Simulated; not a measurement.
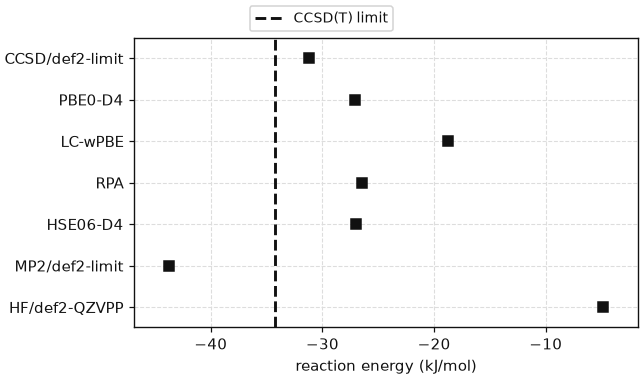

Electronic reaction energy of CH₅FSn (F[CH2][SnH3]) + BNH₃F (NBF) → CH₇BFNSn (FBN[CH2][SnH3]) + HF (F) (SMILES in brackets) at several levels (functionals in def2-TZVPP unless a basis is named), isolated molecules at PBE0-D4 triple-zeta geometries, minima by their frequencies, no zero-point or thermal terms. The line is frozen-core CCSD(T) at the basis limit (MP2 extrapolated from triple and quadruple zeta, plus CCSD(T) less MP2 in a smaller set). RPA holds a correlation term that converges slowly with the basis, so part of the distance to the limit is basis error. No dispersion term is added to LC-wPBE. Core potentials past Kr.

> What do zero-point energy and temperature add?

Zero-point change −3.4 kJ/mol; at 298.15 K and 1 bar the CCSD(T) limit plus thermal terms gives an enthalpy of reaction of −34.9 and a free energy of −27.3 kJ/mol (harmonic PBE0-D4 modes, ideal gas).

> Give the values.

| level | kJ/mol | less CCSD(T) limit |
| --- | --- | --- |
| CCSD/def2-limit | −31.2 | 3.0 |
| PBE0-D4 | −27.1 | 7.2 |
| LC-wPBE | −18.7 | 15.5 |
| RPA | −26.4 | 7.8 |
| HSE06-D4 | −27.0 | 7.2 |
| MP2/def2-limit | −43.7 | −9.5 |
| HF/def2-QZVPP | −4.9 | 29.4 |
| CCSD(T) limit | −34.2 | 0.0 |

Caveats: outer-core shells are correlated without core-valence functions, which makes the correlated values less sure; spin-orbit coupling is left out, and with Sn it can shift these values; one conformer of each flexible molecule.
